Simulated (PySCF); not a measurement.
NMR shielding calculation of C₄H₁₄BNSi

- system: C₄H₁₄BNSi
- method: GIAO PBE0/pcSseg-1 NMR shielding, non-relativistic, gas phase (PySCF 2.14.0)

The geometry comes from this level: GFN2-xTB. It belongs to a series of runs on one base structure; here: PBE0/pcSseg-1; damp 0.1; guess sap. Figures and captions count atoms from 1; the log counts them from 0 in places.

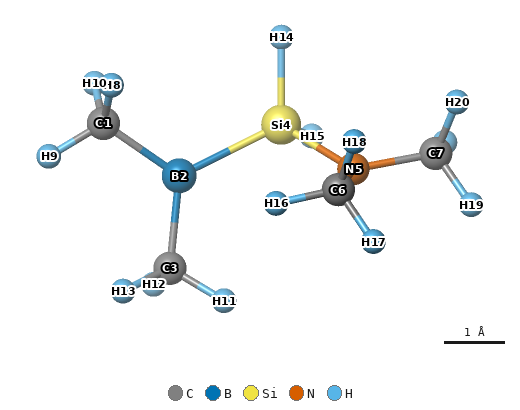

Figure 1. The structure as given in the input (ball-and-stick view, seen at a tilt; atoms are numbered from 1 in the order of the input).

### Input file
```
{"job": {"kind": "nmr", "xc": "PBE0", "basis": "pcSseg-1", "pop": false, "scf": {"damp": 0.1, "guess": "sap"}}, "charge": 0, "multiplicity": 1}
C      2.529159     1.151601     0.750947
B      1.515405     0.055899     0.246107
C      1.964710    -0.920249    -0.904826
Si    -0.221913    -0.153822     1.141702
N     -1.461784    -0.270450    -0.063625
C     -1.445015     0.569926    -1.233057
C     -2.797263    -0.669468     0.292166
H      2.094305     2.148172     0.663930
H      3.488180     1.166904     0.235097
H      2.725882     1.021611     1.815847
H      1.143055    -1.367559    -1.460098
H      2.498715    -1.749400    -0.434461
H      2.661946    -0.479517    -1.617081
H     -0.533100     0.892900     2.156250
H     -0.392068    -1.408441     1.906785
H     -0.418521     0.816107    -1.497173
H     -1.909660     0.045901    -2.075172
H     -1.997496     1.506723    -1.076818
H     -3.275219    -1.172539    -0.554259
H     -3.422001     0.188107     0.574049
H     -2.756237    -1.355463     1.133219
```

The first line tells a small driver script what to run in PySCF; the rest is the geometry in Å.

Run on 1 CPU thread, shared host.

Launched with:
```bash
OMP_NUM_THREADS=1 python <driver script> task.json out
```

### What the program printed
```
damping 0.10 in the first 6 cycles
final grid: 154168 points
cycle   1  E = -512.1883857160  dE =  1.328e+01  |g| = 6.262e+00  |ddm| = 5.385e+01
cycle   2  E = -506.6483528570  dE =  5.540e+00  |g| = 9.029e+00  |ddm| = 5.411e+01
cycle   3  E = -474.8267479785  dE =  3.182e+01  |g| = 8.735e+00  |ddm| = 1.341e+02
cycle   4  E = -457.2002860783  dE =  1.763e+01  |g| = 1.435e+01  |ddm| = 1.336e+02
cycle   5  E = -424.5675249302  dE =  3.263e+01  |g| = 1.393e+01  |ddm| = 5.825e+01
cycle   6  E = -358.2733627026  dE =  6.629e+01  |g| = 2.047e+01  |ddm| = 5.898e+01
cycle   7  E = -202.2154485085  dE =  1.561e+02  |g| = 2.403e+01  |ddm| = 4.663e+01
cycle   8  E = -460.2914286408  dE = -2.581e+02  |g| = 9.431e+00  |ddm| = 6.302e+01
cycle   9  E = -468.5574696947  dE = -8.266e+00  |g| = 1.054e+01  |ddm| = 4.863e+01
cycle  10  E = -506.2900995481  dE = -3.773e+01  |g| = 7.986e+00  |ddm| = 2.026e+01
cycle  11  E = -528.7923535655  dE = -2.250e+01  |g| = 1.486e+00  |ddm| = 1.558e+01
cycle  12  E = -528.9958715566  dE = -2.035e-01  |g| = 1.375e+00  |ddm| = 3.347e+00
cycle  13  E = -529.4685624171  dE = -4.727e-01  |g| = 1.919e-01  |ddm| = 1.657e+00
cycle  14  E = -529.4757688832  dE = -7.206e-03  |g| = 8.500e-02  |ddm| = 2.828e-01
cycle  15  E = -529.4773843631  dE = -1.615e-03  |g| = 2.248e-02  |ddm| = 9.234e-02
cycle  16  E = -529.4775141789  dE = -1.298e-04  |g| = 5.239e-03  |ddm| = 2.662e-02
cycle  17  E = -529.4775217130  dE = -7.534e-06  |g| = 1.301e-03  |ddm| = 9.106e-03
cycle  18  E = -529.4775222741  dE = -5.611e-07  |g| = 3.281e-04  |ddm| = 1.920e-03
cycle  19  E = -529.4775223106  dE = -3.655e-08  |g| = 1.301e-04  |ddm| = 6.010e-04
cycle  20  E = -529.4775223157  dE = -5.007e-09  |g| = 3.693e-05  |ddm| = 2.022e-04
cycle  21  E = -529.4775223161  dE = -4.269e-10  |g| = 1.115e-05  |ddm| = 5.843e-05
converged SCF energy = -529.4775223161

GIAO shielding tensors (ppm)
atom      isotropic    diamagn.    paramagn.     s11        s22        s33       span
  0 C      160.873     253.011     -92.138    128.582    174.686    179.351     50.769
  1 B      -11.280     196.397    -207.677    -89.546    -75.573    131.279    220.825
  2 C      162.974     253.837     -90.863    133.975    175.018    179.928     45.953
  3 Si     394.619     883.279    -488.660    340.276    362.876    480.704    140.428
  4 N      257.101     328.078     -70.977    224.378    262.102    284.822     60.444
  5 C      142.465     247.608    -105.144    121.998    122.779    182.617     60.620
  6 C      142.053     242.693    -100.640    119.329    121.159    185.670     66.341
  7 H       30.200      31.467      -1.267     26.647     29.311     34.642      7.995
  8 H       30.079      30.329      -0.251     26.790     29.503     33.943      7.154
  9 H       30.352      30.163       0.189     26.502     29.485     35.071      8.570
 10 H       29.396      33.519      -4.123     25.638     29.247     33.303      7.665
 11 H       30.851      30.338       0.514     26.374     29.578     36.601     10.227
 12 H       30.024      31.202      -1.178     26.826     29.021     34.225      7.399
 13 H       26.864      31.201      -4.337     23.518     25.121     31.953      8.434
 14 H       26.940      31.634      -4.694     24.022     25.733     31.065      7.043
 15 H       29.691      33.504      -3.813     24.725     29.967     34.380      9.655
 16 H       29.149      30.908      -1.759     25.361     26.493     35.592     10.231
 17 H       29.321      30.730      -1.409     25.382     26.928     35.652     10.269
 18 H       29.132      28.442       0.690     24.657     26.772     35.967     11.310
 19 H       29.181      28.003       1.178     24.793     27.021     35.729     10.936
 20 H       28.762      29.288      -0.527     24.420     26.993     34.872     10.452
```

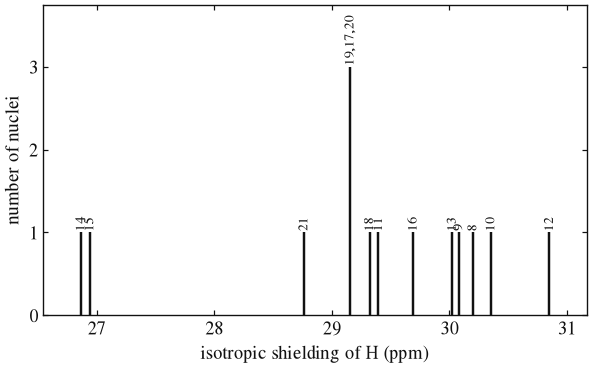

Figure 2. Isotropic shieldings of the hydrogen nuclei in this fixed geometry, labelled by atom number; shielding grows to the right, so chemical shift grows to the left. The least shielded is H14 (26.9 ppm), the most shielded H12 (30.9 ppm).

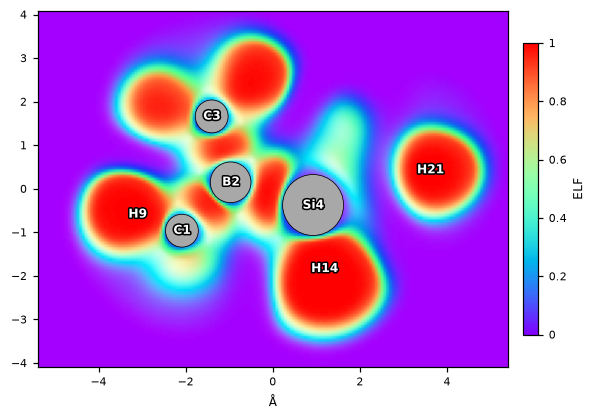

Figure 3. Electron localisation function on the plane of atoms B2, C1 and H9. Grey discs, where drawn, cover atomic cores. Atoms in the plane: C, B, Si and H. C–B (1.57 Å): the ELF peaks at about 0.95 between the atoms (a covalent bond). Si–H (1.49 Å): the ELF climbs to about 1 towards the hydrogen.

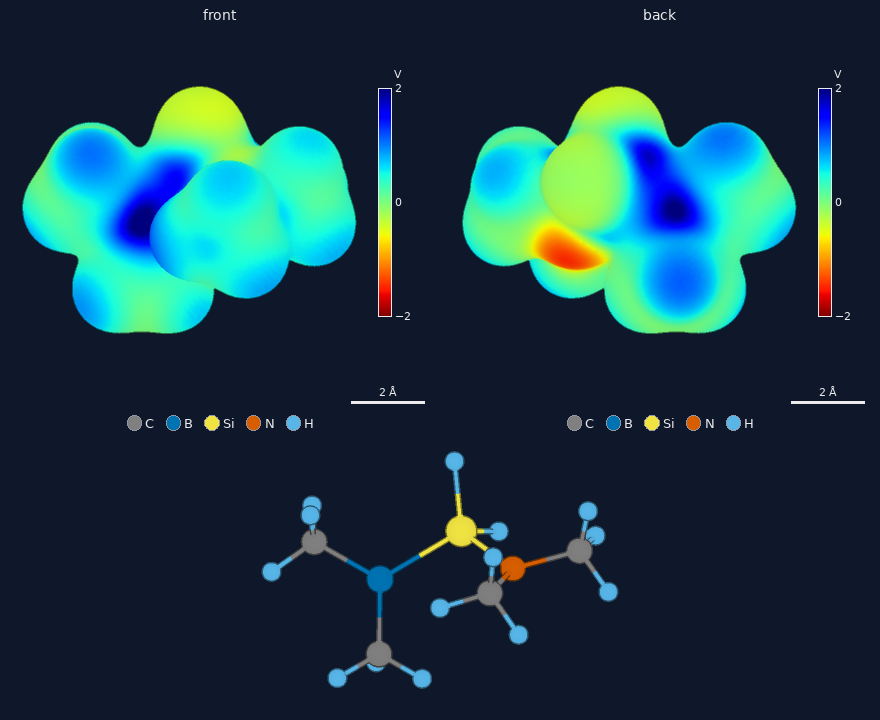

Figure 4. The molecular electrostatic potential painted on the density surface at 0.004 e/bohr³, seen at a tilt and from behind; the colour scale runs from red (negative) to blue (positive). The bare structure is drawn below in the same view. A positive charge is drawn to the negative regions and a negative charge to the positive ones. Its dipole moment is 1.00 D.

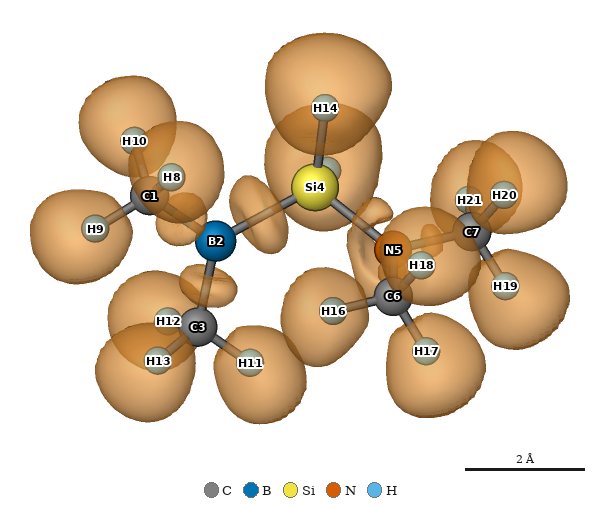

Figure 5. Isosurface of the ELF at 0.85 (orange), seen face on. Core shells and regions of very low density are left out. Values along the shortest contacts: C–N (1.44 Å): the ELF peaks at about 0.95 between the atoms (a shared electron pair). C–B (1.57 Å): the ELF peaks at about 0.95 between the atoms (localised, shared-pair bonding).

### Results in brief

```json
{"quantity": "outcome", "value": "converged"}
{"quantity": "total energy", "value": "−529.477522 hartree"}
{"quantity": "HOMO", "value": "−6.03 eV"}
{"quantity": "LUMO", "value": "−1.57 eV"}
{"quantity": "dipole moment", "value": "1.00 D"}
{"quantity": "isotropic shielding, C", "value": "142.1 to 163.0 ppm"}
{"quantity": "isotropic shielding, B", "value": "−11.3 ppm"}
{"quantity": "isotropic shielding, Si", "value": "394.6 ppm"}
{"quantity": "isotropic shielding, N", "value": "257.1 ppm"}
{"quantity": "isotropic shielding, H", "value": "26.9 to 30.9 ppm"}
{"quantity": "wall time", "value": "50 s"}
{"quantity": "peak memory", "value": "0.83 GiB"}
```

### Notes

Settings chosen away from the usual ones: PBE0/pcSseg-1; damp 0.1; guess sap.

Hardware: one thread of Arm Neoverse V1. The machine was shared with other jobs.
